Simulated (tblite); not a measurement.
# Geometry relaxation of C$_{3}$H$_{11}$NSi$_{2}$

The run: geometry relaxation of C$_{3}$H$_{11}$NSi$_{2}$. Method and program: GFN2-xTB geometry optimisation, gas phase (tblite 0.8.0).

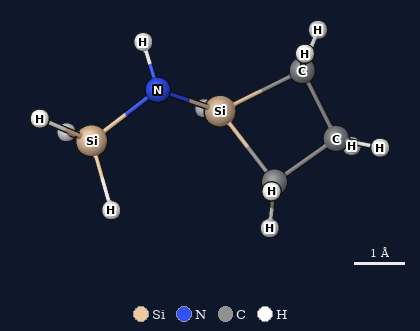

Fig. 1: The input geometry (ball-and-stick view, seen at a tilt). Bond lengths as drawn: C–C 1.55 to 1.58 Å, C–H 1.08 to 1.10 Å, C–Si 1.89 to 1.90 Å, H–N 1.03 Å, H–Si 1.47 to 1.48 Å and N–Si 1.68 to 1.70 Å.

**Input file**
```
{"job": {"xc": "GFN2-xTB", "basis": "xTB", "kind": "relax"}, "charge": 0, "multiplicity": 1}
Si     2.490500     1.119700    -0.436200
N      1.060900     1.142900     0.481600
Si     0.220400    -0.298300     0.293500
C     -0.866500    -0.434100    -1.250700
C     -1.999800    -1.009900    -0.319900
C     -1.557500    -0.240100     0.954900
H      2.155800     0.941800    -1.871800
H      3.152000     2.430300    -0.217400
H      3.374200     0.047200     0.070000
H      1.309300     1.271800     1.470300
H      0.955000    -1.505900     0.701900
H     -0.519300    -1.130900    -2.015300
H     -1.113700     0.524100    -1.689700
H     -1.966200    -2.104200    -0.220400
H     -3.015700    -0.753200    -0.664500
H     -1.731000    -0.767500     1.909000
H     -1.955200     0.778400     1.034000
```

The first line tells a small driver script what to run in tblite; the rest is the geometry in Å.

Command:
```bash
OMP_NUM_THREADS=1 python <driver script> task.json out
```

**Log**
```
step      E/eV     max force
  0    -500.92033    2.090
  1    -501.06841    0.789
  2    -501.12053    0.580
  3    -501.17892    0.517
  4    -501.20707    0.454
  5    -501.23920    0.456
  6    -501.26097    0.426
  7    -501.28332    0.316
  8    -501.30218    0.300
  9    -501.31769    0.281
 10    -501.32830    0.253
 11    -501.33633    0.244
 12    -501.34428    0.323
 13    -501.35339    0.311
 14    -501.36225    0.218
 15    -501.36871    0.163
 16    -501.37294    0.178
 17    -501.37656    0.184
 18    -501.37972    0.177
 19    -501.38213    0.123
 20    -501.38419    0.116
 21    -501.38658    0.146
 22    -501.38945    0.130
 23    -501.39205    0.296
 24    -501.39416    0.108
 25    -501.39571    0.098
 26    -501.39769    0.082
 27    -501.39945    0.101
 28    -501.40213    0.105
 29    -501.40474    0.113
 30    -501.40746    0.119
 31    -501.40963    0.113
 32    -501.41126    0.100
 33    -501.41260    0.098
 34    -501.41398    0.099
 35    -501.41550    0.114
 36    -501.41704    0.095
 37    -501.41846    0.074
 38    -501.41979    0.097
 39    -501.42112    0.102
 40    -501.42258    0.103
 41    -501.42420    0.088
 42    -501.42595    0.091
 43    -501.42758    0.087
 44    -501.42866    0.075
 45    -501.42939    0.062
 46    -501.43014    0.069
 47    -501.43105    0.088
 48    -501.43223    0.097
 49    -501.43351    0.083
 50    -501.43450    0.052
 51    -501.43519    0.059
 52    -501.43564    0.050
 53    -501.43583    0.071
 54    -501.43614    0.040
 55    -501.43644    0.038
 56    -501.43677    0.044
 57    -501.43708    0.046
 58    -501.43726    0.033
 59    -501.43735    0.023
 60    -501.43740    0.019
 61    -501.43744    0.016
 62    -501.43746    0.013
 63    -501.43749    0.012
 64    -501.43751    0.011
 65    -501.43752    0.009
 66    -501.43753    0.008
 67    -501.43754    0.009
 68    -501.43755    0.010
 69    -501.43756    0.011
 70    -501.43759    0.017
 71    -501.43761    0.017
 72    -501.43763    0.011
 73    -501.43765    0.010
 74    -501.43767    0.012
 75    -501.43771    0.018
 76    -501.43776    0.027
 77    -501.43781    0.026
 78    -501.43786    0.018
 79    -501.43792    0.017
 80    -501.43797    0.018
 81    -501.43802    0.016
 82    -501.43806    0.012
 83    -501.43809    0.012
 84    -501.43812    0.015
 85    -501.43816    0.017
 86    -501.43820    0.014
 87    -501.43823    0.012
 88    -501.43825    0.022
 89    -501.43827    0.011
 90    -501.43830    0.008
 91    -501.43831    0.009
 92    -501.43832    0.009
 93    -501.43833    0.009
 94    -501.43835    0.011
 95    -501.43836    0.010
 96    -501.43837    0.008
 97    -501.43838    0.008
 98    -501.43840    0.009
 99    -501.43842    0.016
100    -501.43845    0.018
101    -501.43849    0.014
102    -501.43853    0.017
103    -501.43859    0.020
104    -501.43874    0.039
105    -501.43899    0.072
106    -501.43912    0.131
107    -501.42392    1.008
108    -501.43974    0.060
109    -501.43998    0.043
110    -501.44065    0.054
111    -501.44087    0.071
112    -501.44125    0.175
113    -501.44159    0.030
114    -501.44180    0.027
115    -501.44227    0.105
116    -501.44249    0.033
117    -501.44273    0.050
118    -501.44318    0.051
119    -501.44340    0.027
120    -501.44359    0.034
121    -501.44378    0.040
122    -501.44395    0.036
123    -501.44409    0.039
124    -501.44431    0.030
125    -501.44461    0.033
126    -501.44493    0.037
127    -501.44519    0.035
128    -501.44542    0.047
129    -501.44562    0.045
130    -501.44591    0.043
131    -501.44643    0.048
132    -501.44696    0.051
133    -501.44755    0.073
134    -501.44821    0.075
135    -501.44882    0.055
136    -501.44897    0.123
137    -501.44917    0.117
138    -501.44963    0.034
139    -501.44986    0.029
140    -501.45037    0.035
141    -501.45050    0.023
142    -501.45067    0.041
143    -501.45081    0.052
144    -501.45100    0.045
145    -501.45114    0.031
146    -501.45125    0.021
147    -501.45134    0.028
148    -501.45142    0.032
149    -501.45147    0.026
150    -501.45151    0.019
151    -501.45154    0.012
152    -501.45156    0.013
153    -501.45158    0.011
154    -501.45160    0.014
155    -501.45161    0.015
156    -501.45163    0.014
157    -501.45164    0.011
158    -501.45165    0.008
159    -501.45166    0.009
160    -501.45168    0.010
161    -501.45170    0.009
162    -501.45171    0.009
163    -501.45173    0.009
164    -501.45174    0.007
165    -501.45175    0.010
166    -501.45177    0.011
167    -501.45178    0.014
168    -501.45180    0.018
169    -501.45182    0.018
170    -501.45184    0.015
171    -501.45186    0.010
172    -501.45187    0.007
173    -501.45188    0.009
174    -501.45189    0.011
175    -501.45191    0.014
176    -501.45194    0.011
177    -501.45196    0.012
178    -501.45198    0.010
179    -501.45201    0.014
180    -501.45203    0.014
181    -501.45207    0.017
182    -501.45211    0.017
183    -501.45217    0.023
184    -501.45223    0.034
185    -501.45230    0.034
186    -501.45236    0.023
187    -501.45239    0.018
188    -501.45242    0.023
189    -501.45245    0.015
190    -501.45248    0.015
191    -501.45252    0.018
192    -501.45258    0.021
193    -501.45265    0.024
194    -501.45274    0.022
195    -501.45281    0.020
196    -501.45286    0.020
197    -501.45291    0.019
198    -501.45298    0.028
199    -501.45298    0.035
200    -501.45311    0.028
201    -501.45317    0.017
202    -501.45324    0.015
203    -501.45326    0.014
204    -501.45329    0.014
205    -501.45330    0.009
206    -501.45331    0.008
207    -501.45332    0.008
208    -501.45333    0.008
209    -501.45334    0.009
210    -501.45335    0.008
211    -501.45336    0.007
212    -501.45336    0.005
213    -501.45337    0.004
214    -501.45337    0.004
215    -501.45337    0.003
216    -501.45337    0.003
217    -501.45337    0.002
```

**Trajectory as extended XYZ (Å, eV, eV/Å), 12 frames, from step=0 to step=217**
```
17
Properties=species:S:1:pos:R:3:forces:R:3 step=0 energy=-500.92033
Si    2.4905    1.1197   -0.4362    1.6590   0.6160  -1.1120
N     1.0609    1.1429    0.4816    0.6260   1.0450   1.4870
Si    0.2204   -0.2983    0.2935   -1.4810  -1.1100   0.0700
C    -0.8665   -0.4341   -1.2507   -0.0080  -1.3320   0.3910
C    -1.9998   -1.0099   -0.3199   -0.1120   1.2610  -0.4150
C    -1.5575   -0.2401    0.9549    0.1280  -0.9040   0.5950
H     2.1558    0.9418   -1.8718    0.0810   0.0000   0.5290
H     3.1520    2.4303   -0.2174   -0.1840  -0.3250  -0.0350
H     3.3742    0.0472    0.0700   -0.0520   0.1310  -0.2220
H     1.3093    1.2718    1.4703   -0.4010   0.3070  -0.5530
H     0.9550   -1.5059    0.7019   -0.0420  -0.0530  -0.1050
H    -0.5193   -1.1309   -2.0153   -0.2940   0.1750  -0.1390
H    -1.1137    0.5241   -1.6897   -0.1840  -0.0780  -0.0350
H    -1.9662   -2.1042   -0.2204    0.2980   0.5280   0.0860
H    -3.0157   -0.7532   -0.6645    0.3140  -0.0420   0.1090
H    -1.7310   -0.7675    1.9090   -0.2590   0.2620  -0.4740
H    -1.9552    0.7784    1.0340   -0.0870  -0.4820  -0.1770
17
Properties=species:S:1:pos:R:3:forces:R:3 step=19 energy=-501.38213
Si    2.6686    1.1719   -0.4412   -0.0190   0.0110   0.0060
N     1.2288    1.0214    0.5209    0.0670  -0.0640  -0.0810
Si    0.1760   -0.3439    0.3595    0.0530   0.0430   0.0180
C    -0.8841   -0.5163   -1.2130    0.0440   0.0210   0.0110
C    -2.0627   -0.9572   -0.3280    0.0390  -0.0040   0.0040
C    -1.6206   -0.3087    0.9964    0.0260  -0.0030  -0.0420
H     2.2212    1.0122   -1.8239    0.0540   0.0010   0.0260
H     3.2274    2.5006   -0.1883   -0.0590  -0.0140   0.0510
H     3.6692    0.1409   -0.1125   -0.0950   0.0740  -0.0040
H     1.1950    1.5309    1.3891   -0.0070  -0.0530  -0.0650
H     0.8811   -1.5932    0.6841   -0.0050  -0.0090   0.0470
H    -0.6006   -1.2192   -1.9921   -0.0600  -0.0130   0.0100
H    -1.0914    0.4437   -1.6834   -0.0130  -0.0330  -0.0310
H    -2.0497   -2.0425   -0.2249   -0.0700   0.0190   0.0000
H    -3.0492   -0.6598   -0.6881    0.0570   0.0450   0.0420
H    -1.8904   -0.8670    1.8893   -0.0050   0.0250  -0.0350
H    -2.0257    0.6981    1.0854   -0.0080  -0.0450   0.0410
17
Properties=species:S:1:pos:R:3:forces:R:3 step=39 energy=-501.42112
Si    2.6956    1.2303   -0.4528   -0.0100   0.0490  -0.0190
N     1.2326    0.9445    0.4324   -0.0340  -0.0190   0.0130
Si    0.1979   -0.4360    0.3365    0.0110  -0.0990   0.0230
C    -0.8880   -0.6120   -1.2177    0.0470  -0.0020   0.0110
C    -2.1056   -0.8920   -0.3194   -0.0150   0.0150  -0.0440
C    -1.5822   -0.3318    1.0141    0.0230   0.0150   0.0030
H     2.4061    1.1390   -1.8835   -0.0420  -0.0130   0.0370
H     3.1015    2.5821   -0.0659    0.0280  -0.0120   0.0010
H     3.7276    0.2465   -0.1098    0.0000   0.0030   0.0270
H     1.1061    1.5051    1.2578    0.0130   0.0380   0.0110
H     0.8807   -1.6609    0.7752    0.0470  -0.0200  -0.0460
H    -0.6901   -1.3814   -1.9595    0.0150  -0.0110   0.0310
H    -0.9916    0.3359   -1.7435   -0.0590  -0.0200  -0.0330
H    -2.2711   -1.9647   -0.2368    0.0130  -0.0340   0.0130
H    -3.0319   -0.4405   -0.6685   -0.0530   0.0760  -0.0030
H    -1.8547   -0.9316    1.8787    0.0320   0.0080  -0.0050
H    -1.9401    0.6793    1.1921   -0.0140   0.0260  -0.0180
17
Properties=species:S:1:pos:R:3:forces:R:3 step=59 energy=-501.43735
Si    2.6806    1.2682   -0.4197   -0.0080  -0.0020   0.0020
N     1.2190    0.9098    0.4381   -0.0020  -0.0100   0.0030
Si    0.2286   -0.5007    0.3017   -0.0060  -0.0030  -0.0050
C    -0.8918   -0.6909   -1.2317   -0.0050   0.0050   0.0100
C    -2.1250   -0.8301   -0.3163   -0.0030   0.0060   0.0020
C    -1.5303   -0.3373    1.0168    0.0030   0.0020  -0.0050
H     2.3943    1.1795   -1.8500    0.0050  -0.0040  -0.0080
H     3.0484    2.6234   -0.0103    0.0070   0.0070  -0.0020
H     3.7372    0.3142   -0.0669   -0.0030  -0.0010   0.0030
H     1.0079    1.5100    1.2175   -0.0040  -0.0010  -0.0020
H     0.9680   -1.7134    0.6762   -0.0010   0.0080  -0.0020
H    -0.7409   -1.5378   -1.8973   -0.0040   0.0130   0.0180
H    -0.9519    0.2038   -1.8492    0.0050  -0.0090   0.0050
H    -2.4268   -1.8740   -0.2375    0.0070   0.0090   0.0040
H    -2.9877   -0.2537   -0.6501    0.0030  -0.0060  -0.0030
H    -1.8064   -0.9453    1.8743    0.0060  -0.0090  -0.0190
H    -1.8301    0.6863    1.2338    0.0010  -0.0070  -0.0010
17
Properties=species:S:1:pos:R:3:forces:R:3 step=78 energy=-501.43786
Si    2.6823    1.2692   -0.4179   -0.0030  -0.0060   0.0030
N     1.2208    0.9065    0.4385   -0.0040   0.0040  -0.0040
Si    0.2303   -0.5035    0.3014    0.0060   0.0030  -0.0160
C    -0.8919   -0.6943   -1.2304   -0.0100  -0.0010  -0.0020
C    -2.1279   -0.8165   -0.3163   -0.0060   0.0000   0.0070
C    -1.5266   -0.3474    1.0224    0.0100  -0.0010  -0.0020
H     2.4113    1.1731   -1.8519    0.0050  -0.0090   0.0080
H     3.0438    2.6304   -0.0211    0.0000  -0.0060   0.0030
H     3.7344    0.3176   -0.0451   -0.0030   0.0080  -0.0080
H     0.9813    1.5322    1.1887   -0.0040   0.0040   0.0000
H     0.9783   -1.7122    0.6681    0.0050   0.0020   0.0040
H    -0.7474   -1.5506   -1.8844    0.0020  -0.0080   0.0060
H    -0.9428    0.1902   -1.8626   -0.0020   0.0110   0.0140
H    -2.4518   -1.8539   -0.2458    0.0070  -0.0050  -0.0020
H    -2.9786   -0.2209   -0.6458    0.0000   0.0100  -0.0060
H    -1.7948   -0.9778    1.8659   -0.0040   0.0050  -0.0040
H    -1.8274    0.6700    1.2657    0.0000  -0.0100  -0.0010
17
Properties=species:S:1:pos:R:3:forces:R:3 step=98 energy=-501.43840
Si    2.6845    1.2635   -0.4123    0.0000   0.0080  -0.0010
N     1.2121    0.9152    0.4299    0.0000   0.0020   0.0060
Si    0.2344   -0.5036    0.2964   -0.0020  -0.0050   0.0070
C    -0.8948   -0.6938   -1.2304   -0.0060  -0.0030   0.0020
C    -2.1314   -0.8030   -0.3151   -0.0020  -0.0020   0.0050
C    -1.5192   -0.3668    1.0300    0.0040   0.0020   0.0040
H     2.4362    1.1387   -1.8484    0.0070   0.0000   0.0010
H     3.0401    2.6310   -0.0333    0.0000  -0.0020  -0.0010
H     3.7308    0.3189   -0.0101    0.0010  -0.0020   0.0020
H     0.9372    1.5731    1.1394   -0.0030  -0.0030  -0.0060
H     1.0071   -1.6976    0.6590   -0.0050   0.0010  -0.0050
H    -0.7568   -1.5562   -1.8777    0.0000   0.0010  -0.0050
H    -0.9382    0.1879   -1.8672   -0.0070  -0.0010   0.0010
H    -2.4806   -1.8332   -0.2600    0.0030  -0.0010  -0.0060
H    -2.9670   -0.1810   -0.6348    0.0030  -0.0010   0.0000
H    -1.7789   -1.0218    1.8572    0.0030   0.0020  -0.0010
H    -1.8225    0.6409    1.3066    0.0020   0.0040  -0.0030
17
Properties=species:S:1:pos:R:3:forces:R:3 step=118 energy=-501.44318
Si    2.7319    1.2321   -0.3562   -0.0040   0.0000   0.0040
N     1.2196    0.9133    0.4275    0.0060  -0.0340  -0.0370
Si    0.2413   -0.5006    0.2515   -0.0180  -0.0070  -0.0180
C    -0.9471   -0.6539   -1.2401   -0.0110  -0.0100  -0.0040
C    -2.1452   -0.8141   -0.2817    0.0060   0.0100  -0.0090
C    -1.4874   -0.4023    1.0491    0.0010  -0.0060   0.0020
H     2.6273    1.0323   -1.8047   -0.0050   0.0050   0.0060
H     3.0438    2.6265   -0.0476    0.0180   0.0100   0.0180
H     3.7220    0.3054    0.1914    0.0040   0.0000   0.0050
H     0.7525    1.7085    0.8289    0.0080   0.0390   0.0040
H     1.0680   -1.6727    0.5434   -0.0070   0.0120  -0.0070
H    -0.8263   -1.4838   -1.9325   -0.0060   0.0000   0.0130
H    -1.0293    0.2545   -1.8368    0.0010  -0.0210   0.0120
H    -2.4733   -1.8519   -0.2403    0.0180   0.0010  -0.0140
H    -3.0043   -0.2010   -0.5521   -0.0060   0.0040   0.0030
H    -1.7134   -1.0767    1.8695    0.0070  -0.0090   0.0210
H    -1.7871    0.5965    1.3599   -0.0100   0.0080   0.0000
17
Properties=species:S:1:pos:R:3:forces:R:3 step=138 energy=-501.44963
Si    2.8131    1.2277   -0.2743    0.0030   0.0030   0.0160
N     1.1846    0.9662    0.2579    0.0080   0.0020  -0.0030
Si    0.2276   -0.4697    0.1491    0.0100   0.0050   0.0270
C    -1.0534   -0.6428   -1.2598    0.0200   0.0060   0.0040
C    -2.1761   -0.8487   -0.2245   -0.0110  -0.0080  -0.0050
C    -1.4469   -0.4258    1.0645    0.0220   0.0020  -0.0090
H     2.9452    1.0232   -1.7202   -0.0010  -0.0120   0.0020
H     3.1266    2.6126    0.0752   -0.0130   0.0190   0.0060
H     3.6653    0.2876    0.4496    0.0010  -0.0290  -0.0120
H     0.6545    1.8047    0.4333    0.0060   0.0080   0.0080
H     1.0966   -1.6201    0.3920    0.0050   0.0230  -0.0110
H    -0.9559   -1.4579   -1.9723   -0.0110  -0.0140   0.0070
H    -1.1988    0.2713   -1.8338   -0.0170  -0.0010  -0.0100
H    -2.4612   -1.8975   -0.1719   -0.0110  -0.0300  -0.0110
H    -3.0724   -0.2659   -0.4311   -0.0270   0.0160  -0.0040
H    -1.5984   -1.1138    1.8921    0.0100   0.0150  -0.0020
H    -1.7574    0.5610    1.4034    0.0040  -0.0050  -0.0040
17
Properties=species:S:1:pos:R:3:forces:R:3 step=157 energy=-501.45164
Si    2.8340    1.2252   -0.2444    0.0020  -0.0010   0.0080
N     1.1812    0.9904    0.2199    0.0010  -0.0010  -0.0050
Si    0.2213   -0.4428    0.1120    0.0020   0.0030  -0.0010
C    -1.0872   -0.6451   -1.2697    0.0030   0.0000   0.0000
C    -2.1838   -0.8680   -0.2095   -0.0010   0.0020   0.0010
C    -1.4343   -0.4193    1.0594   -0.0040   0.0000  -0.0010
H     3.0159    1.0272   -1.6857    0.0000   0.0020  -0.0050
H     3.1517    2.6026    0.1327    0.0020  -0.0030   0.0000
H     3.6372    0.2536    0.4948    0.0010  -0.0020  -0.0040
H     0.6574    1.8368    0.3738   -0.0090   0.0060   0.0030
H     1.1100   -1.5826    0.3267    0.0010  -0.0030   0.0020
H    -0.9877   -1.4673   -1.9740    0.0020  -0.0030   0.0010
H    -1.2690    0.2571   -1.8519    0.0020   0.0030   0.0020
H    -2.4463   -1.9231   -0.1457   -0.0020   0.0040  -0.0010
H    -3.0964   -0.3033   -0.3994   -0.0040  -0.0070  -0.0020
H    -1.5571   -1.0966    1.9001    0.0010   0.0030   0.0010
H    -1.7539    0.5673    1.3902    0.0030  -0.0020   0.0020
17
Properties=species:S:1:pos:R:3:forces:R:3 step=177 energy=-501.45196
Si    2.8263    1.2258   -0.2617   -0.0020  -0.0020   0.0000
N     1.1882    0.9859    0.2507    0.0000  -0.0030   0.0000
Si    0.2206   -0.4413    0.1307   -0.0050   0.0030   0.0050
C    -1.0695   -0.6516   -1.2672   -0.0030  -0.0020   0.0030
C    -2.1789   -0.8715   -0.2192    0.0020  -0.0020   0.0030
C    -1.4482   -0.4058    1.0545   -0.0040   0.0040   0.0000
H     2.9587    1.0685   -1.7138   -0.0030   0.0020   0.0020
H     3.1641    2.5903    0.1430    0.0010   0.0000   0.0030
H     3.6517    0.2307    0.4200   -0.0070  -0.0010  -0.0030
H     0.6743    1.8284    0.4527    0.0000   0.0000  -0.0050
H     1.0959   -1.5882    0.3658    0.0030   0.0010  -0.0020
H    -0.9592   -1.4771   -1.9662   -0.0010  -0.0020   0.0030
H    -1.2463    0.2473   -1.8563    0.0030   0.0030   0.0070
H    -2.4340   -1.9280   -0.1483   -0.0010   0.0040  -0.0010
H    -3.0942   -0.3165   -0.4258    0.0100  -0.0070  -0.0020
H    -1.5825   -1.0697    1.9043    0.0000  -0.0030  -0.0110
H    -1.7740    0.5850    1.3660    0.0080   0.0040   0.0000
17
Properties=species:S:1:pos:R:3:forces:R:3 step=197 energy=-501.45291
Si    2.8108    1.2289   -0.2858   -0.0070   0.0020  -0.0180
N     1.1932    0.9886    0.2871   -0.0030  -0.0080  -0.0020
Si    0.2209   -0.4359    0.1698   -0.0070  -0.0070   0.0070
C    -1.0345   -0.6755   -1.2542   -0.0010   0.0030  -0.0040
C    -2.1662   -0.8824   -0.2282    0.0040   0.0040  -0.0040
C    -1.4709   -0.3767    1.0500    0.0020  -0.0090  -0.0010
H     2.8715    1.2266   -1.7520    0.0010  -0.0030   0.0010
H     3.2244    2.5329    0.2329   -0.0010  -0.0080   0.0130
H     3.6107    0.1295    0.2461    0.0090   0.0040   0.0020
H     0.6809    1.8337    0.4823   -0.0060   0.0090   0.0020
H     1.0848   -1.5824    0.4485   -0.0020   0.0090   0.0020
H    -0.9087   -1.5084   -1.9416    0.0050  -0.0060   0.0080
H    -1.1994    0.2165   -1.8570   -0.0040   0.0060   0.0020
H    -2.4087   -1.9405   -0.1371    0.0000   0.0100   0.0040
H    -3.0830   -0.3460   -0.4720   -0.0010   0.0030   0.0050
H    -1.6261   -1.0181    1.9131    0.0050  -0.0060   0.0020
H    -1.8065    0.6212    1.3274    0.0060  -0.0030  -0.0180
17
Properties=species:S:1:pos:R:3:forces:R:3 step=217 energy=-501.45337
Si    2.8047    1.2382   -0.2926   -0.0010   0.0010  -0.0020
N     1.1893    0.9863    0.2817   -0.0010   0.0010   0.0010
Si    0.2233   -0.4436    0.1773   -0.0010   0.0000   0.0010
C    -1.0250   -0.7001   -1.2501    0.0000   0.0000  -0.0010
C    -2.1665   -0.8761   -0.2291    0.0000  -0.0010  -0.0010
C    -1.4717   -0.3693    1.0487   -0.0010  -0.0010   0.0000
H     2.8562    1.3125   -1.7573    0.0000   0.0000   0.0010
H     3.2369    2.5062    0.2958    0.0000   0.0000   0.0000
H     3.5980    0.1061    0.1763    0.0000  -0.0020   0.0010
H     0.6722    1.8301    0.4719    0.0000  -0.0010   0.0000
H     1.0895   -1.5824    0.4771    0.0010   0.0010   0.0000
H    -0.8994   -1.5506   -1.9156    0.0000   0.0000   0.0000
H    -1.1781    0.1788   -1.8748    0.0010   0.0000  -0.0010
H    -2.4306   -1.9278   -0.1283   -0.0010  -0.0010   0.0000
H    -3.0712   -0.3244   -0.4840    0.0000   0.0000   0.0010
H    -1.6344   -1.0048    1.9147    0.0010   0.0000   0.0010
H    -1.8004    0.6330    1.3175    0.0010   0.0010   0.0000
```

**Key numbers**

- outcome: converged
- total energy: −501.4534 eV
- hardware: 1 CPU thread, shared host
- wall time: 1.5 s
- peak memory: 0.18 GiB

Hardware used: one thread of Intel Xeon Platinum 8488C. The machine was shared with other jobs.
